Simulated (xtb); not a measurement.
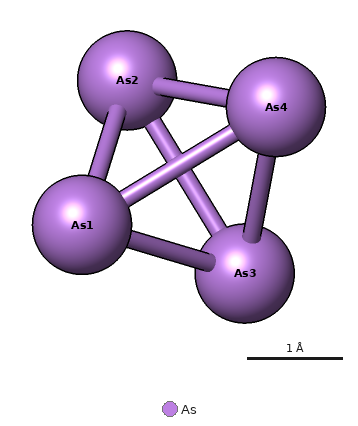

The input geometry (ball-and-stick view, seen on its broad side; atoms are numbered from 1 in the order of the input).

As$_{4}$: geometry relaxation (part 1 of 2)

As$_{4}$ (Arsenic tetramer), computed with GFN2-xTB (xtb 6.7.1 later snapshot).

The geometry comes from this level: GFN2-xTB.

### The input (start.xyz)
```
4

As     0.40104000    -1.02097000     0.96629000
As    -0.24020000     1.26048000     0.69842000
As    -1.22289000    -0.42430000    -0.67784000
As     1.06205000     0.18479000    -0.98687000
```

### File xcontrol
```
$chrg 0
$spin 0
$end
```

Run on 1 thread of Arm Neoverse V1, 24 GiB of memory available, shared host.

Run as:
```bash
xtb --opt vtight --input xcontrol -- start.xyz | tee run.log
```

### What the program printed
```
* xtb version 6.7.1
   ID    Z sym.   atoms
    1   33 As     1-4

           -------------------------------------------------
          |                Calculation Setup                |
           -------------------------------------------------

          program call               : xtb --opt vtight --input xcontrol -- start.xyz
          coordinate file            : start.xyz
          omp threads                :                     1

           -------------------------------------------------
          |                 G F N 2 - x T B                 |
           -------------------------------------------------

      * Hamiltonian:
        H0-scaling (s, p, d)           1.850000    2.230000    2.230000
        zeta-weighting                 0.500000
      * Dispersion:
        s8                             2.700000
        a1                             0.520000
        a2                             5.000000
        s9                             5.000000
      * Repulsion:
        kExp                           1.500000    1.000000
        rExp                           1.000000
      * Coulomb:
        alpha                          2.000000
        third order                    shell-resolved
        anisotropic                    true
        a3                             3.000000
        a5                             4.000000
        cn-shift                       1.200000
        cn-exp                         4.000000
        max-rad                        5.000000

          ...................................................
          :                      SETUP                      :
          :.................................................:
          :  # basis functions                  40          :
          :  # atomic orbitals                  36          :
          :  # shells                           12          :
          :  # electrons                        20          :
          :  max. iterations                   250          :
          :  Hamiltonian                  GFN2-xTB          :
          :  restarted?                      false          :
          :  GBSA solvation                  false          :
          :  PC potential                    false          :
          :  electronic temp.          300.0000000     K    :
          :  accuracy                    1.0000000          :
          :  -> integral cutoff          0.2500000E+02      :
          :  -> integral neglect         0.1000000E-07      :
          :  -> SCF convergence          0.1000000E-05 Eh   :
          :  -> wf. convergence          0.1000000E-03 e    :
          :  Broyden damping             0.4000000          :
          :  net charge                          0          :
          :  unpaired electrons                  0          :
          ...................................................

 iter      E             dE          RMSdq      gap      omega  full diag
   1     -9.5352843 -0.953528E+01  0.112E+01    3.59       0.0  T
   2     -9.5358479 -0.563615E-03  0.698E+00    3.62       1.0  T
   3     -9.5368908 -0.104294E-02  0.192E+00    3.72       1.0  T
   4     -9.5368855  0.534048E-05  0.237E+00    3.72       1.0  T
   5     -9.5369058 -0.202710E-04  0.490E-01    3.72       1.0  T
   6     -9.5369100 -0.422189E-05  0.382E-01    3.72       1.0  T
   7     -9.5369105 -0.530384E-06  0.199E-01    3.72       1.0  T
   8     -9.5369106 -0.100856E-06  0.455E-03    3.72      11.0  T
   9     -9.5369106  0.513189E-10  0.835E-03    3.72       6.0  T
  10     -9.5369106 -0.128976E-09  0.440E-03    3.72      11.4  T
  11     -9.5369106 -0.373351E-09  0.478E-05    3.72    1046.2  T
  12     -9.5369106 -0.355271E-14  0.172E-05    3.72    2902.6  T

   *** convergence criteria satisfied after 12 iterations ***

         #    Occupation            Energy/Eh            Energy/eV
      -------------------------------------------------------------
         1        2.0000           -0.5934032             -16.1473
       ...           ...                  ...                  ...
         4        2.0000           -0.5618044             -15.2875
         5        2.0000           -0.3755407             -10.2190
         6        2.0000           -0.3552780              -9.6676
         7        2.0000           -0.3552219              -9.6661
         8        2.0000           -0.3551825              -9.6650
         9        2.0000           -0.3253200              -8.8524
        10        2.0000           -0.3248955              -8.8409 (HOMO)
        11                         -0.1881344              -5.1194 (LUMO)
        12                         -0.1879845              -5.1153
        13                         -0.1879047              -5.1131
        14                         -0.0553067              -1.5050
        15                         -0.0548799              -1.4934
       ...                                ...                  ...
        36                          1.5639872              42.5583
      -------------------------------------------------------------
                  HL-Gap            0.1367611 Eh            3.7215 eV
             Fermi-level           -0.2565149 Eh           -6.9801 eV

 SCC (total)                   0 d,  0 h,  0 min,  0.006 sec
 SCC setup                      ...        0 min,  0.000 sec (  1.050%)
 Dispersion                     ...        0 min,  0.000 sec (  0.288%)
 classical contributions        ...        0 min,  0.000 sec (  0.066%)
 integral evaluation            ...        0 min,  0.001 sec ( 15.817%)
 iterations                     ...        0 min,  0.004 sec ( 56.754%)
 molecular gradient             ...        0 min,  0.002 sec ( 24.015%)
 printout                       ...        0 min,  0.000 sec (  1.825%)

         :::::::::::::::::::::::::::::::::::::::::::::::::::::
         ::                     SUMMARY                     ::
         :::::::::::::::::::::::::::::::::::::::::::::::::::::
         :: total energy              -9.523930275899 Eh    ::
         :: gradient norm              0.000733158168 Eh/a0 ::
         :: HOMO-LUMO gap              3.721459104290 eV    ::
         ::.................................................::
         :: SCC energy                -9.536910497215 Eh    ::
         :: -> isotropic ES           -0.010087337436 Eh    ::
         :: -> anisotropic ES          0.003015074637 Eh    ::
         :: -> anisotropic XC         -0.001336715834 Eh    ::
         :: -> dispersion             -0.005472069058 Eh    ::
         :: repulsion energy           0.012980221317 Eh    ::
         :: add. restraining           0.000000000000 Eh    ::
         :: total charge              -0.000000000000 e     ::
         :::::::::::::::::::::::::::::::::::::::::::::::::::::

      -----------------------------------------------------------
     |                   =====================                   |
     |                        A N C O P T                        |
     |                   =====================                   |
     |               Approximate Normal Coordinate               |
     |                Rational Function Optimizer                |
      -----------------------------------------------------------

          ...................................................
          :                      SETUP                      :
          :.................................................:
          :   optimization level         verytight          :
          :   max. optcycles                   200          :
          :   ANC micro-cycles                  20          :
          :   degrees of freedom                 6          :
          :.................................................:
          :   RF solver                   davidson          :
          :   write xtbopt.log                true          :
          :   linear?                        false          :
          :   energy convergence         0.1000000E-06 Eh   :
          :   grad. convergence          0.2000000E-03 Eh/α :
          :   maximum RF displ.          1.0000000          :
          :   Hlow (freq-cutoff)         0.1000000E-01      :
          :   Hmax (freq-cutoff)         5.0000000          :
          :   S6 in model hess.         20.0000000          :
          ...................................................

generating ANC from exact Hessian ...
Using Lindh-Hessian (1995)
 Shifting diagonal of input Hessian by    0.0000000000000000
 Lowest  eigenvalues of input Hessian
    0.000000    0.000000    0.000000    0.000000    0.000000    0.000000
    0.035617    0.036044    0.070576    0.071053    0.071527    0.140938
 Highest eigenvalues
    0.035617    0.036044    0.070576    0.071053    0.071527    0.140938

........................................................................
.............................. CYCLE    1 ..............................
........................................................................

 iter      E             dE          RMSdq      gap      omega  full diag
   1     -9.5369106 -0.953691E+01  0.424E-06    3.72       0.0  T
   2     -9.5369106  0.266454E-13  0.509E-06    3.72    9832.3  T
   3     -9.5369106 -0.266454E-13  0.127E-06    3.72   39470.5  T
     SCC iter.                  ...        0 min,  0.001 sec
     gradient                   ...        0 min,  0.001 sec
 * total energy  :    -9.5239303 Eh     change        0.1421085E-13 Eh
   gradient norm :     0.0007332 Eh/α   predicted     0.0000000E+00 (-100.00%)
   displ. norm   :     0.0278888 α      lambda       -0.1313997E-04
   maximum displ.:     0.0194895 α      in ANC's #1, #2, #3, ...

........................................................................
.............................. CYCLE    2 ..............................
........................................................................

 iter      E             dE          RMSdq      gap      omega  full diag
   1     -9.5369854 -0.953699E+01  0.359E-01    3.70       0.0  T
   2     -9.5369853  0.111171E-06  0.183E-01    3.70       1.0  T
   3     -9.5369776  0.761384E-05  0.881E-02    3.70       1.0  T
   4     -9.5369860 -0.834240E-05  0.248E-02    3.70       2.0  T
   5     -9.5369861 -0.691837E-07  0.263E-03    3.70      19.0  T
   6     -9.5369860  0.163120E-08  0.202E-03    3.70      24.7  T
   7     -9.5369861 -0.264784E-08  0.887E-04    3.70      56.3  T
   8     -9.5369861 -0.419913E-09  0.525E-05    3.70     952.9  T
     SCC iter.                  ...        0 min,  0.002 sec
     gradient                   ...        0 min,  0.001 sec
 * total energy  :    -9.5239035 Eh     change        0.2674789E-04 Eh
   gradient norm :     0.0026683 Eh/α   predicted    -0.6572012E-05 (-124.57%)
   displ. norm   :     0.0148116 α      lambda       -0.3864890E-04
   maximum displ.:     0.0106073 α      in ANC's #1, #2, #3, ...

........................................................................
.............................. CYCLE    3 ..............................
........................................................................

 iter      E             dE          RMSdq      gap      omega  full diag
   1     -9.5369673 -0.953697E+01  0.190E-01    3.72       0.0  T
   2     -9.5369673 -0.427963E-08  0.960E-02    3.72       1.0  T
   3     -9.5369660  0.132746E-05  0.381E-02    3.72       1.3  T
   4     -9.5369674 -0.145143E-05  0.132E-02    3.72       3.8  T
   5     -9.5369675 -0.237403E-07  0.128E-03    3.72      39.2  T
   6     -9.5369675  0.242917E-10  0.609E-04    3.72      82.2  T
   7     -9.5369675  0.158135E-09  0.497E-04    3.72     100.6  T
     SCC iter.                  ...        0 min,  0.002 sec
     gradient                   ...        0 min,  0.001 sec
 * total energy  :    -9.5239292 Eh     change       -0.2566185E-04 Eh
   gradient norm :     0.0009049 Eh/α   predicted    -0.1932839E-04 ( -24.68%)
   displ. norm   :     0.0110600 α      lambda       -0.6583923E-05
   maximum displ.:     0.0078372 α      in ANC's #2, #1, #3, ...

........................................................................
.............................. CYCLE    4 ..............................
........................................................................

 iter      E             dE          RMSdq      gap      omega  full diag
   1     -9.5369040 -0.953690E+01  0.143E-01    3.72       0.0  T
   2     -9.5369039  0.150822E-06  0.784E-02    3.72       1.0  T
   3     -9.5369002  0.369620E-05  0.588E-02    3.72       1.0  T
   4     -9.5369043 -0.410986E-05  0.991E-03    3.72       5.0  T
   5     -9.5369043 -0.102409E-07  0.116E-03    3.72      43.1  T
   6     -9.5369043 -0.459313E-10  0.719E-04    3.72      69.6  T
   7     -9.5369043 -0.135859E-09  0.429E-04    3.72     116.5  T
     SCC iter.                  ...        0 min,  0.002 sec
     gradient                   ...        0 min,  0.001 sec
 * total energy  :    -9.5239311 Eh     change       -0.1864493E-05 Eh
   gradient norm :     0.0006577 Eh/α   predicted    -0.3291133E-05 (  76.52%)
   displ. norm   :     0.0064418 α      lambda       -0.2343560E-05
   maximum displ.:     0.0044903 α      in ANC's #3, #2, #4, ...

........................................................................
.............................. CYCLE    5 ..............................
........................................................................

 iter      E             dE          RMSdq      gap      omega  full diag
   1     -9.5369564 -0.953696E+01  0.718E-02    3.73       0.0  T
   2     -9.5369562  0.198444E-06  0.514E-02    3.73       1.0  T
   3     -9.5369547  0.150690E-05  0.384E-02    3.72       1.3  T
   4     -9.5369567 -0.197847E-05  0.462E-03    3.73      10.8  T
   5     -9.5369567 -0.518302E-09  0.961E-04    3.73      52.0  T
   6     -9.5369567 -0.113392E-09  0.668E-04    3.73      74.9  T
     SCC iter.                  ...        0 min,  0.002 sec
     gradient                   ...        0 min,  0.001 sec
 * total energy  :    -9.5239312 Eh     change       -0.1430894E-06 Eh
   gradient norm :     0.0005913 Eh/α   predicted    -0.1170930E-05 ( 718.32%)
   displ. norm   :     0.0064962 α      lambda       -0.2146935E-05
   maximum displ.:     0.0062122 α      in ANC's #1, #3, #4, ...

........................................................................
.............................. CYCLE    6 ..............................
........................................................................

 iter      E             dE          RMSdq      gap      omega  full diag
   1     -9.5369528 -0.953695E+01  0.716E-02    3.73       0.0  T
   2     -9.5369527  0.156142E-07  0.382E-02    3.73       1.3  T
   3     -9.5369521  0.602301E-06  0.239E-02    3.73       2.1  T
   4     -9.5369528 -0.662184E-06  0.564E-03    3.73       8.9  T
   5     -9.5369528 -0.460348E-08  0.596E-04    3.73      83.9  T
   6     -9.5369528 -0.183640E-10  0.269E-04    3.73     185.6  T
     SCC iter.                  ...        0 min,  0.002 sec
     gradient                   ...        0 min,  0.001 sec
 * total energy  :    -9.5239319 Eh     change       -0.6861591E-06 Eh
   gradient norm :     0.0003547 Eh/α   predicted    -0.1074352E-05 (  56.57%)
   displ. norm   :     0.0043531 α      lambda       -0.8940565E-06
   maximum displ.:     0.0035927 α      in ANC's #1, #3, #2, ...

........................................................................
.............................. CYCLE    7 ..............................
........................................................................

 iter      E             dE          RMSdq      gap      omega  full diag
   1     -9.5369195 -0.953692E+01  0.465E-02    3.73       0.0  T
   2     -9.5369195  0.254135E-07  0.273E-02    3.73       1.8  T
   3     -9.5369189  0.553532E-06  0.226E-02    3.73       2.2  T
   4     -9.5369195 -0.622711E-06  0.359E-03    3.73      13.9  T
   5     -9.5369195 -0.125845E-08  0.469E-04    3.73     106.5  T
   6     -9.5369195 -0.263594E-10  0.209E-04    3.73     239.4  T
     SCC iter.                  ...        0 min,  0.002 sec
     gradient                   ...        0 min,  0.001 sec
 * total energy  :    -9.5239320 Eh     change       -0.7345386E-07 Eh
   gradient norm :     0.0003686 Eh/α   predicted    -0.4481879E-06 ( 510.16%)
   displ. norm   :     0.0042431 α      lambda       -0.8518199E-06
   maximum displ.:     0.0037644 α      in ANC's #2, #3, #4, ...
```

Cost: the xtb run behind this (4 atoms in its input) took 0.08 s on one thread of Arm Neoverse V1. The machine was shared with other jobs, which can slow a run.
